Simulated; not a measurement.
# TiBe2H6: one candidate of a structure search, part 2 of 2

The task: take a trial cell of TiBe2H6 to zero force and stress.

DFT PBE, scalar-relativistic, plane waves, PAW. Earlier steps stand in the parts before.

### 4 Spin check on a coarse mesh

input.yaml reads:

```yaml
crystal:
  lattice:
    - [0.0, 3.0897440053, 3.0897440053]
    - [3.0897440053, 0.0, 3.0897440053]
    - [3.0897440053, 3.0897440053, 0.0]
  atoms:
    - { symbol: Ti, position: [0.0, 0.0, 0.0], spin: 1.0 }
    - { symbol: Be, position: [0.75, 0.75, 0.75] }
    - { symbol: Be, position: [0.25, 0.25, 0.25] }
    - { symbol: H, position: [0.5, 0.0, 0.0] }
    - { symbol: H, position: [0.0, 0.5, 0.5] }
    - { symbol: H, position: [0.0, 0.5, 0.0] }
    - { symbol: H, position: [0.5, 0.0, 0.5] }
    - { symbol: H, position: [0.0, 0.0, 0.5] }
    - { symbol: H, position: [0.5, 0.5, 0.0] }
basis:
  ecutwfc: 420
kpoints:
  mp_grid: { grid: [6, 6, 6] }
hamiltonian:
  xc: pbe
scf:
  occupations: { method: gaussian, width: 0.1 }
  lower_state_search: "off"
output:
  forces: true
  stress: true
  eigenvalues: true
  populations: true
magnetization:
  spin_polarized: true
```

Command:

```
$ dft run input.yaml --threads 1 --pin off --max-ram 2048MiB --backend cpu --events-out ev --progress --plain --runs-dir out
```

The program printed, cut to the lines that bear on the results:

```text
[...]
SCF converged after 13 iterations
Magnetization: 1.9638 μB (11.9819 up, 10.0181 down)
Absolute magnetization: 2.1349 μB (∫|ρ↑−ρ↓|, with the PAW one-centre terms)
Spin contamination: 0.0209 ħ² per cell (⟨S²⟩ above its minimum at these occupations)
[...]
Free energy (F): -2779.941281 eV
[...]
E sigma→0 (E₀):  -2779.933743 eV
Entropy (-TS):   -0.015075 eV (-1.675 meV/atom)
Fermi energy:    7.241326 eV
[...]
--- Forces (eV/Å), atoms counted from 1 ---
  atom   1  Ti    -0.00000000     0.00000000     0.00000000
  atom   2  Be    -0.00000000     0.00000000    -0.00000000
  atom   3  Be    -0.00000000    -0.00000000    -0.00000000
  atom   4  H      0.00000000    -0.00000000    -0.00000000
  atom   5  H      0.00000000     0.00000000     0.00000000
  atom   6  H      0.00000000    -0.00000000    -0.00000000
  atom   7  H      0.00000000    -0.00000000    -0.00000000
  atom   8  H      0.00000000    -0.00000000    -0.00000000
[...]
--- Stress (GPa, compression-positive) ---
        1.220166      -0.000000       0.000000
        0.000000       1.220166      -0.000000
        0.000000       0.000000       1.220166
  P = ⅓ Tr σ = 1.2202 GPa (12.202 kbar)
--- Band table (eV; the first three rows and the last of 32) ---
  k-point 0 ↑: bands = ["-50.5649", "-26.8898", "-26.8898", "-26.8898", "-4.9134", "0.4038", "0.4038", "0.4038", "4.3134", "4.3134", "7.9934", "9.6411", "9.6411", "9.6411", "9.7871", "9.7871", "9.7871", "10.1003", "10.1003", "11.2345", "11.2345"]
[...]
--- Löwdin populations: 9 sites ---
  site symbol       q [e]    m [muB]
     0     Ti     11.6304     1.9650
     1     Be      0.4820     0.0073
     2     Be      0.4820     0.0073
     3      H      1.4758    -0.0244
     4      H      1.4758    -0.0244
     5      H      1.4758    -0.0244
     6      H      1.4758    -0.0244
     7      H      1.4758    -0.0244
     8      H      1.4758    -0.0244
  spilling = 0.025028 (of n_electrons = 22.000000)
```

Run time: 4.5 s. Hardware: 1 thread of Arm Neoverse V1, shared host; peak memory 0.32 GiB.

Site by site:

```
atom  moment in the atom's sphere (μB)  Löwdin electrons
 Ti1                              1.20             11.63
 Be2                              0.01              0.48
 Be3                              0.01              0.48
  H4                             -0.01              1.48
  H5                             -0.01              1.48
  H6                             -0.01              1.48
  H7                             -0.01              1.48
  H8                             -0.01              1.48
  H9                             -0.01              1.48
```

The Löwdin counts miss 0.55 of the 22 electrons, which the atomic orbitals do not span, so they are no charges.

The same cell is solved with trial moments on Ti. The largest site moment that stays is 1.20 μB and the cell's total 1.96 μB. The workflow keeps spin only above 0.25 μB on a site, so spin is kept from here on.

### 5 Relaxation on the finer mesh

The end of the coarse run is made exact in the group found at a tolerance of 0.06 Å and reduced to its primitive cell.

input.yaml: that of step 4 with these lines changed.

```diff
@@ -6,3 +6,3 @@
   atoms:
-    - { symbol: Ti, position: [0.0, 0.0, 0.0], spin: 1.0 }
+    - { symbol: Ti, position: [0.0, 0.0, 0.0], spin: 1.33 }
     - { symbol: Be, position: [0.75, 0.75, 0.75] }
@@ -18,3 +18,3 @@
 kpoints:
-  mp_grid: { grid: [6, 6, 6] }
+  mp_grid: { grid: [10, 10, 10] }
 hamiltonian:
@@ -23,3 +23,2 @@
   occupations: { method: gaussian, width: 0.1 }
-  lower_state_search: "off"
 output:
@@ -29,3 +28,12 @@
   populations: true
+  write_density: true
+  write_potential: true
+  elf: true
+  volumetric_format: npy
 magnetization:
   spin_polarized: true
+relax:
+  adjacent_minimum: "off"
+  f_tol: 0.01
+  max_steps: 80
+  cell: { stress_tol: 0.05 }
```

Command:

```
$ dft run input.yaml --threads 1 --pin off --max-ram 2048MiB --backend cpu --events-out ev --progress --plain --runs-dir out
```

The program printed:

```text
Warning: RAYON_NUM_THREADS=1 ignored (pool sized by the plan → 1); use --threads N
[... 10 set-up lines as earlier in the session ...]
Crystal: 9 atoms, lattice volume = 58.993 Å³
Basis set: ecut = 420 eV, 1139 PW (Γ), exchange–correlation on 60×60×60 points (8 copies of the dense FFT grid, shifted against one another)
Bands: 21, of which v1, the nominal top of the filled ones, is band 11 counted from 1 (10 counted from 0)
[... 1 set-up line as earlier in the session ...]
Space group: Fm-3m (ITA 225), of the structure as read, at distance tolerance 3.9e-5 Å
Magnetic group: BNS 225.116 (UNI 1618), of the structure as read, at distance tolerance 3.9e-5 Å
k-points: 47 of 1000
[... 7 set-up lines as earlier in the session ...]
Initial density: superposition of atomic densities (chi_scale 0.1, normalization cell, long waves kept (reshape's long-wave potential 0.00 eV rms))
Starting moments: Σ|m| = 1.33 μB on 1 of 9 sites
[... 2 set-up lines as earlier in the session ...]
SCF iter   1: F=—  HF=-2781.402441 eV  |F-HF|=—  |Δ(HF+E_count)|=         —  Δρ=5.18e-2 (↑5.18e-2 ↓4.19e-2)  dr2=5.39e0  dr2_m=7.35e-2  M=1.270 μB ∫|m|=1.304 μB  β_m=0.30  ethr=3.10e-3  ⟨swp⟩=6.1  Hψ=10586  notcnv=0  defer=2
Mixer restart at iter 1: flushing history
preconditioner: auto → Kerker (q_TF=auto, 2.315 Å⁻¹)  [metal: Δε(μ)=0.011 eV  Ē_g=10.406 eV  σ=0.100 eV  W_gap=0.06  n_scr=14 (ndim 8)  ℏωp=18.1 eV  f_vac=0.000  D(μ)=4.96/eV (n_scr^D=58)]
spin=Collinear: Kerker preconditioning applied to the charge; magnetization (m = ρ↑ − ρ↓) channel mixes plain (no charge-response kernel on spin).
SCF iter   2: F=—  HF=-2780.345204 eV  |F-HF|=—  |Δ(HF+E_count)|=    1.06e0  Δρ=3.14e-2 (↑3.14e-2 ↓2.99e-2)  dr2=2.35e0  dr2_m=1.32e-2  M=1.325 μB ∫|m|=1.370 μB  β_m=0.56  ethr=3.10e-3  ⟨swp⟩=2.0  Hψ=3489  notcnv=0  defer=255
SCF iter   3: F=—  HF=-2779.750852 eV  |F-HF|=—  |Δ(HF+E_count)|=   5.94e-1  Δρ=1.18e-2 (↑1.18e-2 ↓7.26e-3)  dr2=2.72e-1  dr2_m=1.11e-2  M=1.480 μB ∫|m|=1.559 μB  β_m=0.78  ethr=3.10e-3  ⟨swp⟩=2.2  Hψ=3374  notcnv=0  defer=261
SCF iter   4: F=—  HF=-2779.937646 eV  |F-HF|=—  |Δ(HF+E_count)|=         —  Δρ=1.37e-2 (↑1.37e-2 ↓9.85e-3)  dr2=7.00e-2  dr2_m=6.78e-2  M=1.931 μB ∫|m|=2.060 μB  β_m=0.78  ethr=1.23e-3  ⟨swp⟩=2.8  Hψ=3906  notcnv=0  defer=275
Mixer restart at iter 4: flushing history
SCF iter   5: F=—  HF=-2779.927529 eV  |F-HF|=—  |Δ(HF+E_count)|=   1.01e-2  Δρ=4.03e-3 (↑4.03e-3 ↓3.43e-3)  dr2=2.25e-2  dr2_m=4.78e-3  M=1.963 μB ∫|m|=2.115 μB  β_m=0.89  ethr=3.18e-4  ⟨swp⟩=2.3  Hψ=2803  notcnv=0  defer=295
SCF iter   6: F=—  HF=-2779.932519 eV  |F-HF|=—  |Δ(HF+E_count)|=   4.99e-3  Δρ=9.76e-4 (↑9.76e-4 ↓9.46e-4)  dr2=4.65e-3  dr2_m=4.03e-5  M=1.977 μB ∫|m|=2.147 μB  β_m=0.94  ethr=1.02e-4  ⟨swp⟩=2.6  Hψ=3080  notcnv=0  defer=299
SCF iter   7: F=—  HF=-2779.936569 eV  |F-HF|=—  |Δ(HF+E_count)|=   4.05e-3  Δρ=6.46e-4 (↑6.46e-4 ↓3.46e-4)  dr2=7.52e-4  dr2_m=3.45e-5  M=1.977 μB ∫|m|=2.152 μB  β_m=0.97  ethr=2.12e-5  ⟨swp⟩=2.2  Hψ=2901  notcnv=0  defer=299
SCF iter   8: F=—  HF=-2779.937346 eV  |F-HF|=—  |Δ(HF+E_count)|=   7.77e-4  Δρ=5.18e-4 (↑5.18e-4 ↓1.42e-4)  dr2=2.12e-4  dr2_m=3.28e-5  M=1.978 μB ∫|m|=2.155 μB  β_m=0.93  ethr=3.42e-6  ⟨swp⟩=2.0  Hψ=3091  notcnv=0  defer=299
SCF iter   9: F=—  HF=-2779.937441 eV  |F-HF|=—  |Δ(HF+E_count)|=   9.51e-5  Δρ=1.30e-4 (↑1.30e-4 ↓6.38e-5)  dr2=2.72e-5  dr2_m=1.37e-6  M=1.978 μB ∫|m|=2.154 μB  β_m=0.96  ethr=9.63e-7  ⟨swp⟩=2.3  Hψ=2851  notcnv=0  defer=299
SCF iter  10: F=—  HF=-2779.937449 eV  |F-HF|=—  |Δ(HF+E_count)|=   8.63e-6  Δρ=2.17e-5 (↑2.17e-5 ↓9.75e-6)  dr2=2.24e-7  dr2_m=9.40e-8  M=1.977 μB ∫|m|=2.152 μB  β_m=0.98  ethr=1.24e-7  ⟨swp⟩=2.5  Hψ=3011  notcnv=0  defer=299
SCF iter  11: F=—  HF=-2779.937450 eV  |F-HF|=—  |Δ(HF+E_count)|=   4.63e-7  Δρ=2.36e-6 (↑2.36e-6 ↓1.90e-6)  dr2=9.60e-10  dr2_m=2.06e-9  M=1.977 μB ∫|m|=2.152 μB  β_m=0.99  ethr=1.02e-9  ⟨swp⟩=2.7  Hψ=3103  notcnv=0  defer=299
SCF iter  12: F=-2779.937450 eV  HF=-2779.937450 eV  |F-HF|=8.09e-11  |Δ(HF+E_count)|=   1.22e-8  Δρ=2.92e-7 (↑2.92e-7 ↓2.10e-7)  dr2=7.38e-11  dr2_m=1.55e-11  M=1.977 μB ∫|m|=2.152 μB  ethr=4.36e-12  ⟨swp⟩=9.3  Hψ=11700  notcnv=0
SCF 1 converged in 12 iterations: F = -2779.937450 eV  dr2 = 7.38e-11
relax step   1: F+E_penalty+E_count = -2779.93744994 eV  Δ(F+E_penalty+E_count) = +0.000e0 eV  max|allowed force component| = 1.696e-17 eV/Å  Δτ_max = 0.0000 Å  P = +1.218 GPa  Ω = 58.993 Å³  (12 SCF iters, accepted)
[... 17 lines left out ...]
relax step   2: F+E_penalty+E_count = -2779.93932323 eV  Δ(F+E_penalty+E_count) = -1.873e-3 eV  max|allowed force component| = 4.626e-17 eV/Å  Δτ_max = 0.0000 Å  P = +0.229 GPa  Ω = 59.622 Å³  energy of the carried Pulay correction = -9.539e-4 eV  (8 SCF iters, dr2 threshold 9.00e-7 eV, accepted)
[... 12 lines left out ...]
relax step   3: F+E_penalty+E_count = -2779.93920798 eV  Δ(F+E_penalty+E_count) = +1.152e-4 eV  max|allowed force component| = 7.736e-17 eV/Å  Δτ_max = 0.0000 Å  P = +0.004 GPa  Ω = 59.770 Å³  energy of the carried Pulay correction = -1.176e-3 eV  (7 SCF iters, dr2 threshold 1.31e-7 eV, accepted)
[... 12 lines left out ...]
relax step   4: F+E_penalty+E_count = -2779.94040008 eV  Δ(F+E_penalty+E_count) = -1.192e-3 eV  max|allowed force component| = 8.738e-17 eV/Å  Δτ_max = 0.0000 Å  P = +0.017 GPa  Ω = 59.770 Å³  stress off target by 1.66e-2 GPa  SCF on the basis re-selected at this cell (its energy is not comparable with the rows above)  (7 SCF iters)
basis re-selected at this cell: Δ(F+E_penalty+E_count) = -1.192e-3 eV, ΔP = +0.013 GPa vs the last step (what re-selecting the basis moved, of the pressure what is left beyond the Pulay correction that the steps carried, after the strain that the cell walked since its last selection, with what the two solves' SCF thresholds leave and, on support functions, any second-order correction that the steps lacked; it is no measure of the basis error at this ecutwfc). This SCF's stress stands 1.66e-2 GPa from its target on what of the cell is left free (relax.cell.stress_tol is 5.00e-2 GPa) and its largest allowed force component is 8.74e-17 eV/Å (relax.f_tol is 1.00e-2 eV/Å): within both
SCF converged after 7 iterations
Magnetization: 1.9800 μB (11.9900 up, 10.0100 down)
Absolute magnetization: 2.1584 μB (∫|ρ↑−ρ↓|, with the PAW one-centre terms)
Spin contamination: 0.0224 ħ² per cell (⟨S²⟩ above its minimum at these occupations)
Per-site moments (μB) at R_I (Å): [(1.2247778368797848, 0.9051621770703139), (0.012358399243460206, 0.6400463134799973), (0.012358399243460199, 0.6400463134799974), (-0.011195665586871099, 0.6400463134799973), (-0.011195665586871144, 0.6400463134799974), (-0.011195665586871153, 0.6400463134799973), (-0.011195665586871243, 0.6400463134799974), (-0.011195665586871132, 0.6400463134799973), (-0.011195665586871127, 0.6400463134799974)]
Free energy (F): -2779.940400 eV
Harris-Foulkes:  -2779.940400 eV  (|F-HF|=2.27e-12)
Internal energy: -2779.924843 eV  (E = F + TS)
E sigma→0 (E₀):  -2779.932622 eV
Entropy (-TS):   -0.015557 eV (-1.729 meV/atom)
Fermi energy:    7.102871 eV
--- Per-component energies (eV) ---
  E_band       = -238.316770
  E_kinetic    = 399.358913
  E_local      = -1304.949979  (includes V_loc(G=0)·N_el)
  E_nonlocal   = 28.690161
  E_hartree    = 526.636696
  E_xc         = -192.070596
  E_vxc        = -234.851237  (∫ρ·V_xc dr)
  E_paw        = -1171.365489  (= ΣΔE_a)
  E_vpaw       = -179.831431  (= ΣTr[D̂ρ^β])
  E_aug_tail   = -0.006666  (compensation charges beyond the density's cutoff)
  E_ewald      = -1066.217883
  E_smearing   = -0.015557  (= −TS)
  E_closure    = -0.000000  (closes the sum)
  Σ components = -2779.940400   (vs F -2779.940400, Δ=0.00e0)
--- Forces (eV/Å), atoms counted from 1 ---
  atom   1  Ti    -0.00000000     0.00000000     0.00000000
  atom   2  Be    -0.00000000    -0.00000000    -0.00000000
  atom   3  Be     0.00000000     0.00000000     0.00000000
  atom   4  H      0.00000000     0.00000000     0.00000000
  atom   5  H      0.00000000     0.00000000    -0.00000000
  atom   6  H      0.00000000     0.00000000     0.00000000
  atom   7  H      0.00000000     0.00000000     0.00000000
  atom   8  H      0.00000000    -0.00000000    -0.00000000
  atom   9  H      0.00000000    -0.00000000     0.00000000
  max |Σ_I F_I| component: 2.78e-17 eV/Å
--- Stress (GPa, compression-positive) ---
        0.016608      -0.000000      -0.000000
       -0.000000       0.016608      -0.000000
       -0.000000      -0.000000       0.016608
  P = ⅓ Tr σ = 0.0166 GPa (0.166 kbar)
--- Band table (eV; the first three rows and the last of 94) ---
  k-point 0 ↑: bands = ["-50.6886", "-27.0124", "-27.0124", "-27.0124", "-4.9537", "0.3341", "0.3341", "0.3341", "4.2069", "4.2069", "7.8118", "9.4833", "9.4833", "9.4833", "9.6294", "9.6294", "9.6294", "9.9158", "9.9158", "11.0866", "11.0866"]
  k-point 1 ↑: bands = ["-50.6885", "-27.0140", "-27.0127", "-27.0127", "-4.8536", "0.1517", "0.4021", "0.4021", "4.0488", "4.0488", "7.9952", "8.5390", "8.7989", "8.7989", "9.5747", "9.5747", "10.1358", "10.7552", "10.7552", "11.3825", "11.4066"]
  k-point 2 ↑: bands = ["-50.6884", "-27.0180", "-27.0135", "-27.0135", "-4.5575", "-0.3444", "0.5984", "0.5984", "3.6515", "3.6515", "7.4916", "8.0261", "8.0261", "8.4776", "9.5558", "9.5558", "10.2340", "11.9505", "11.9505", "12.0253", "12.1873"]
  k-point 46 ↓: bands = ["-49.2469", "-25.5757", "-25.5727", "-25.5695", "-1.7269", "-1.2719", "-0.5676", "-0.1328", "2.5254", "3.8978", "7.6033", "8.2566", "8.5653", "9.4209", "10.1792", "11.9419", "12.4909", "13.3817", "13.5574", "13.6440", "14.3787"]
--- Relaxed structure (3 steps of the walk, 3 accepted, 1 SCFs on fresh bases) ---
  F+E_penalty+E_count = -2779.94040008 eV   max|allowed force component| = 8.738e-17 eV/Å   (the final SCF, on the basis selected at the relaxed cell)
  cell:  # Å, volume = 59.7699 Å³
    - [5.09537203289559e-35, 3.103254853236351, 3.103254853236351]
    - [3.103254853236351, 6.369215041119485e-36, 3.103254853236351]
    - [3.103254853236351, 3.103254853236351, 3.184607520559743e-35]
  atoms:
    - { symbol: Ti, position: [-3.051448953741554e-34, 2.605504718843307e-34, 6.877190566904009e-35] }
    - { symbol: Be, position: [0.75, 0.75, 0.75] }
    - { symbol: Be, position: [0.25, 0.25, 0.25] }
    - { symbol: H, position: [0.5, 0.0, 0.0] }
    - { symbol: H, position: [0.0, 0.5, 0.5] }
    - { symbol: H, position: [0.0, 0.5, 0.0] }
    - { symbol: H, position: [0.5, 0.0, 0.5] }
    - { symbol: H, position: [3.696050909593082e-35, 3.696050909593082e-35, 0.5] }
    - { symbol: H, position: [0.5, 0.5, 0.0] }
--- Löwdin populations: 9 sites ---
  site symbol       q [e]    m [muB]
     0     Ti     11.6230     1.9904
     1     Be      0.4845     0.0076
     2     Be      0.4845     0.0076
     3      H      1.4763    -0.0256
     4      H      1.4763    -0.0256
     5      H      1.4763    -0.0256
     6      H      1.4763    -0.0256
     7      H      1.4763    -0.0256
     8      H      1.4763    -0.0256
  spilling = 0.025011 (of n_electrons = 22.000000)
```

Wall time 37 s (1 thread of Arm Neoverse V1, shared host); peak memory 0.41 GiB.

Relaxation path:

| step | E - E(step 1) (eV/cell) | largest force component (eV/Å) | pressure (GPa) | volume (Å³) |
| --- | --- | --- | --- | --- |
| 1 | 0.0000 | 0.0000 | 1.22 | 58.99 |
| 2 | -0.0019 | 0.0000 | 0.23 | 59.62 |
| 3 | -0.0018 | 0.0000 | 0.00 | 59.77 |
| 4 | -0.0030 | 0.0000 | 0.02 | 59.77 |

Step 1 is the start. Step 4 repeats the geometry before it on a plane-wave basis chosen anew for that cell, so its energy need not be comparable with the rows above.

Lengths and angles in the start's conventional setting:

|  | before | after | change |
| --- | --- | --- | --- |
| a (Å) | 6.179 | 6.207 | +0.4 % |
| b (Å) | 6.179 | 6.207 | +0.4 % |
| c (Å) | 6.179 | 6.207 | +0.4 % |
| volume (Å³/atom) | 6.55 | 6.64 | +1.3 % |
| shortest distance (Å) | 1.545 | 1.552 | +0.4 % |
| space group (0.01 Å) | Fm-3m | Fm-3m | same |

The run keeps the 48 symmetry operations of the start, so it could not have lowered the symmetry.

Site by site:

```
atom  moment in the atom's sphere (μB)  Löwdin electrons
 Ti1                              1.22             11.62
 Be2                              0.01              0.48
 Be3                              0.01              0.48
  H4                             -0.01              1.48
  H5                             -0.01              1.48
  H6                             -0.01              1.48
  H7                             -0.01              1.48
  H8                             -0.01              1.48
  H9                             -0.01              1.48
```

The Löwdin counts miss 0.55 of the 22 electrons, which the atomic orbitals do not span, so they are no charges.

Axes a, b and c in the maps are those of this run's conventional cell (a, b, c = 6.207, 6.207, 6.207 Å).

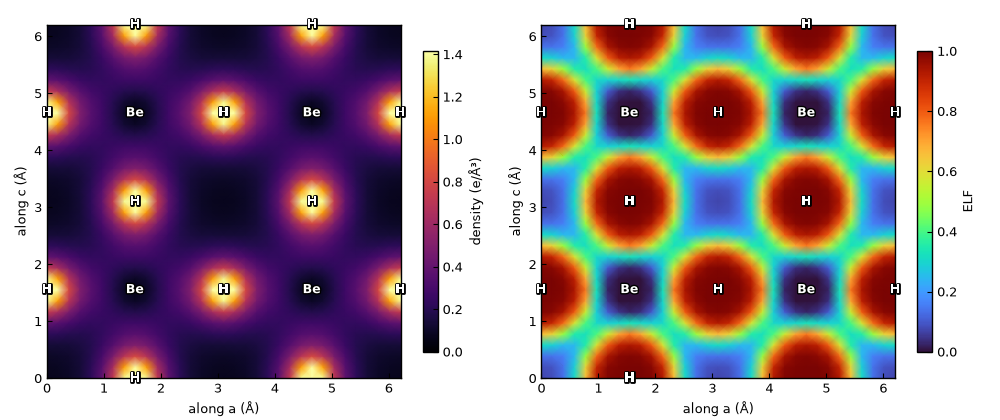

Density (left) and ELF (right) in a lattice plane of the grid's cell (edges 6.21 and 6.21 Å, at 0.250 of the third edge), which holds Be and H. Only atoms in the plane are labelled; the density scale stops at 1.42 e/Å³. Both are smooth fields of the valence electrons: close to the nuclei they are not physical.

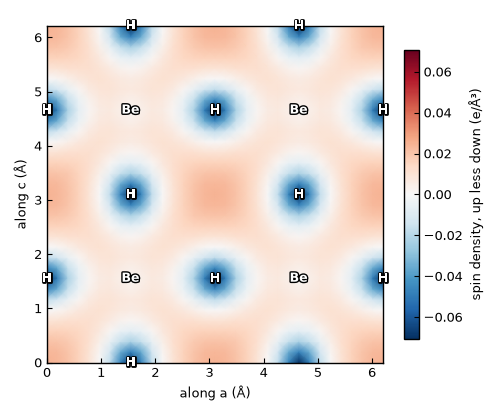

Spin density in a lattice plane of the grid's cell (edges 6.21 and 6.21 Å, at 0.250 of the third edge), which holds Be and H.

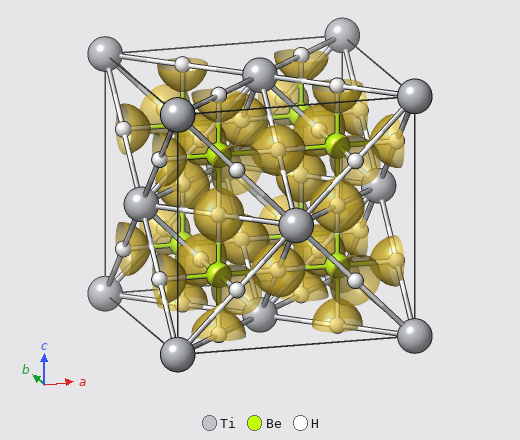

Surface of ELF = 0.85, drawn in one cell.

Maxima of ELF outside the ion cores: 1.00 at H.

### 6 What came out

This closing draws on all 2 parts. Changes of volume or cell count from the first structure of part 1.

| quantity | value |
| --- | --- |
| symmetry at the end (tolerance 0.05 Å) | space group Fm-3m (No. 225) |
| conventional cell | a = 6.207 Å, b = 6.207 Å, c = 6.207 Å, α = 90.00°, β = 90.00°, γ = 90.00° |
| volume | 6.64 Å³/atom |
| energy over the elements (uncorrected; H, N, O, F and Cl as molecules) | +0.06 eV/atom |
| gap on the mesh | none (metal) |
| total moment | 1.98 μB/cell |

What this shows: The space group Fm-3m (No. 225) is kept, and the volume per atom shrinks by 10.5 % from the first guess. The formation energy is positive, so the separate elements lie lower. No finished test with a distortion of lower symmetry is shown, so the end may be a saddle point. Other magnetic orders were not searched.
